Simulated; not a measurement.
# Au(111) / 4 layers Ag(111) / Au(111): conductance against the energy step, part 2 of 2

Wanted: the least effort in the energy step that serves for the transmission of Au(111) / 4 layers Ag(111) / Au(111).

unnamed code; plane-wave DFT, PBE, PAW files; ballistic transport by layer matching (Landauer), zero bias.

So far, transmission per spin nearest the Fermi level: step 2 (rung 1) 0.765; step 3 (rung 2) 0.764. Also lead conductance per cell (G₀): step 2 0.803; step 3 0.803.

## 5. Rung 4

This rung of a ladder sets the energy step to 0.0065 eV.

Contents of input.yaml:

```yaml
crystal:
  lattice:
    - [2.8837582304, 0.0, 0.0]
    - [-1.4418791152, 2.4974078859, 0.0]
    - [0.0, 0.0, 28.3101314788]
  atoms:
    - { symbol: Au, position: [0.0, 0.0, 0.0415854433] }
    - { symbol: Au, position: [0.3333333333, 0.6666666667, 0.1247563299] }
    - { symbol: Au, position: [0.6666666667, 0.3333333333, 0.2079272165] }
    - { symbol: Au, position: [0.0, 0.0, 0.2910981032] }
    - { symbol: Ag, position: [0.3333333333, 0.6666666667, 0.3745126598] }
    - { symbol: Ag, position: [0.6666666667, 0.3333333333, 0.4581708866] }
    - { symbol: Ag, position: [0.0, 0.0, 0.5418291134] }
    - { symbol: Ag, position: [0.3333333333, 0.6666666667, 0.6254873402] }
    - { symbol: Au, position: [0.6666666667, 0.3333333333, 0.7089018968] }
    - { symbol: Au, position: [0.0, 0.0, 0.7920727835] }
    - { symbol: Au, position: [0.3333333333, 0.6666666667, 0.8752436701] }
    - { symbol: Au, position: [0.6666666667, 0.3333333333, 0.9584145567] }
kpoints:
  mp_grid: { grid: [13, 13, 1] }
hamiltonian:
  xc: pbe
scf:
  occupations: { method: fermi_dirac, width: 0.1 }
output:
  transmission:
    leads: [[0, 1]]
    kmesh: [20, 20]
    e_range: [-0.27, 0.27]
    de: 0.0065
```

On the command line:

```console
> dft run input.yaml --threads 4 --pin off --max-ram 8192MiB --backend cpu --events-out ev --progress --plain --runs-dir out
```

Numbers of over 12 decimals in the logs are rounded to 6 here.

Output:

```text
[...]
Crystal: 12 atoms, lattice volume = 203.887 Å³
Basis set: ecut = 420 eV, 3971 PW (Γ)
Bands: 137, of which v1, the nominal top of the filled ones, is band 114 counted from 1 (113 counted from 0)
Symmetry: 12 space group operations
[...]
k-points: 21 of 169
[...]
--- Transmission ---
  basis      : 61 plane waves across, 43 finite elements along
  points     : 44, standing for a mesh of 20 x 20
[...]
filled         : 84.7 meV over the level at which it is neutral
    channels       : 8.025000e-1 a spin
[...]
slowest decay  : 0.0441 /Å at (0.4500, 0.1000)
  junction   : crystal 0 to crystal 0, 0.70 to 26.65 Å
    transmission   : 7.646428e-1 a spin
[...]
resistance     : 6.1597e-5 Ω µm² beyond half of each lead's own
[key lines of the parts left out:]
SCF converged after 10 iterations
Free energy (F): -135556.723390 eV
Fermi energy:    19.740671 eV
```

Elapsed: 69 s, on 4 threads of Intel Xeon Platinum 8259CL at 2.50GHz (Skylake/Cascade Lake), shared host; peak memory 1.1 GiB.

This step gave:

```
area resistance that the stack adds (contact term taken off, spin by spin) : 0.06160 fΩ m²
```

Per spin. Table of transmission, zone mean by energy, zero at the Fermi level:

| energy (eV) | transmission, zone mean |
| --- | --- |
| -0.2505 | 0.751 |
| -0.1985 | 0.756 |
| -0.1530 | 0.759 |
| -0.1010 | 0.762 |
| -0.0490 | 0.763 |
| 0.0030 | 0.765 |
| 0.0225 | 0.765 |
| 0.0485 | 0.758 |
| 0.1005 | 0.760 |
| 0.1070 | 0.760 |
| 0.1525 | 0.759 |
| 0.1980 | 0.758 |
| 0.2500 | 0.755 |

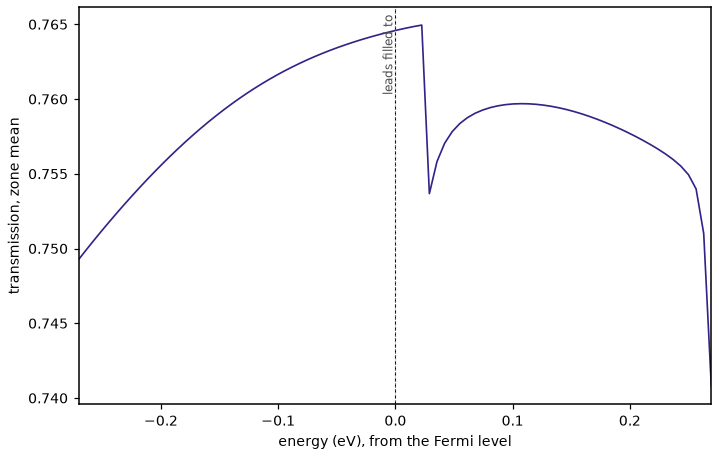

Transmission, zone mean, plotted against energy.

The conductance of the junction is 8.2e14 S/m², 0 % under the 8.2e14 S/m² of the last finished run, within the error estimates, leads' steps apart, of 6.9 and 6.9 %.

## 6. Cost and result by level

Times are for 4 threads of Intel Xeon Platinum 8259CL at 2.50GHz (Skylake/Cascade Lake), shared host. Results by setting:

```
no.  rung (eV)  conductance of the junction (S/m²)  area resistance that the stack adds (contact term taken off, spin by spin) (fΩ m²)  time  memory (GiB)
  1     0.0065                             8.20e14                                                                             0.06160  69 s           1.1
  2      0.013                             8.20e14                                                                             0.06159  39 s           1.1
  3      0.026                             8.20e14                                                                             0.06159  27 s           1.1
  4      0.038                             8.20e14                                                                             0.06159  26 s           1.1
```

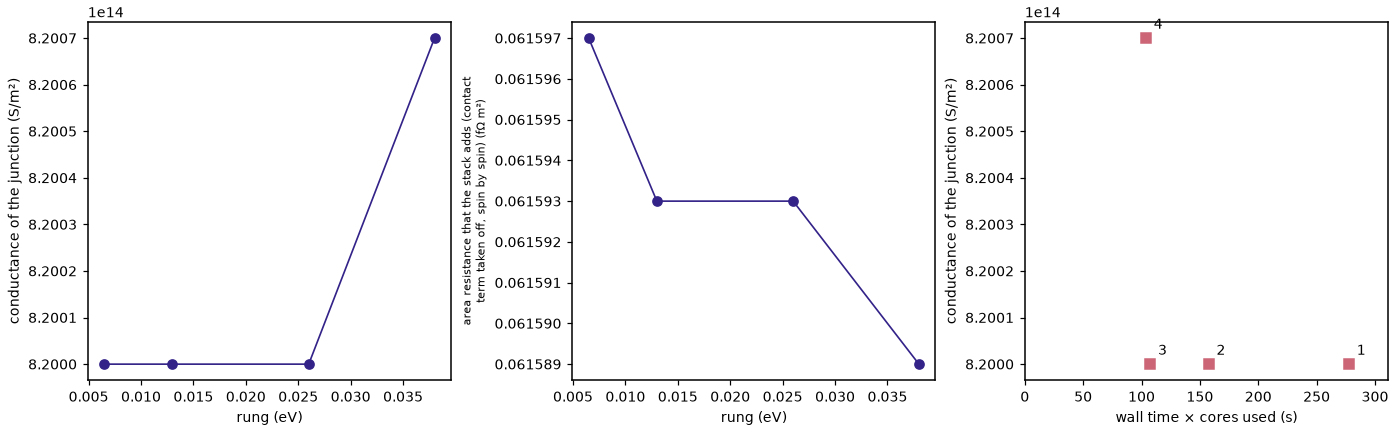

The series as plots; the last panel sets the first result against cost, with the runs numbered as in the table.

The runs together. Transmission, zone mean against energy, zero at the Fermi level:

```csv
energy (eV),0.0065,0.013,0.026,0.038
-0.2505,0.751,0.751,0.751,0.751
-0.1985,0.756,0.756,0.756,0.756
-0.1530,0.759,0.759,0.759,0.759
-0.1010,0.762,0.762,0.762,0.762
-0.0490,0.763,0.763,0.763,0.763
0.0030,0.765,0.765,0.765,0.763
0.0160,0.765,0.765,0.765,0.760
0.0225,0.765,0.759,0.763,0.758
0.0485,0.758,0.758,0.758,0.757
0.1005,0.760,0.760,0.760,0.760
0.1070,0.760,0.760,0.760,0.760
0.1525,0.759,0.759,0.759,0.759
0.1980,0.758,0.758,0.758,0.758
0.2500,0.755,0.755,0.755,0.753
```

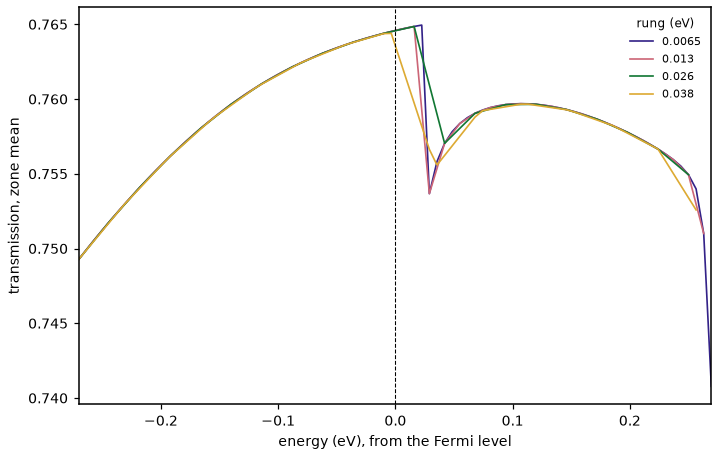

Transmission, zone mean, plotted against energy.

## 7. Results

```yaml
conductance_energy_step_0p038: 0.8201×10¹⁵ S/m²
conductance_energy_step_0p026: 0.82×10¹⁵ S/m²
conductance_energy_step_0p013: 0.82×10¹⁵ S/m²
conductance_energy_step_0p0065: 0.82×10¹⁵ S/m²
```

**Reading.** Over the ladder the conductance spans 0.0085 %. Distance from the last rung (0.0065, 69 s): 0.038: 0.0085 % in 26 s; 0.026: 0 % in 27 s; 0.013: 0 % in 39 s. From 0.038 on, every rung lies within 2 % of the last, at 37 % of its time. The area resistance, a difference of two terms and so more sensitive, spans 0.0616 to 0.0616 fΩ m² over the rungs at advised settings. The last rung is a reference, not a proven limit, and errors from the settings that all rungs share don't show in this ladder. Spin-orbit coupling is left out, which matters for Au.

[Logs are printed without paths, hosts, clocks, repeated set-up lines and the standing remarks that a program may print on its own settings, such as how far it seeks lower states.]

[Hosts, paths, dates, database ids (printed as entryN), source tags and the programs' standing remarks are cut or masked in the printed files.]
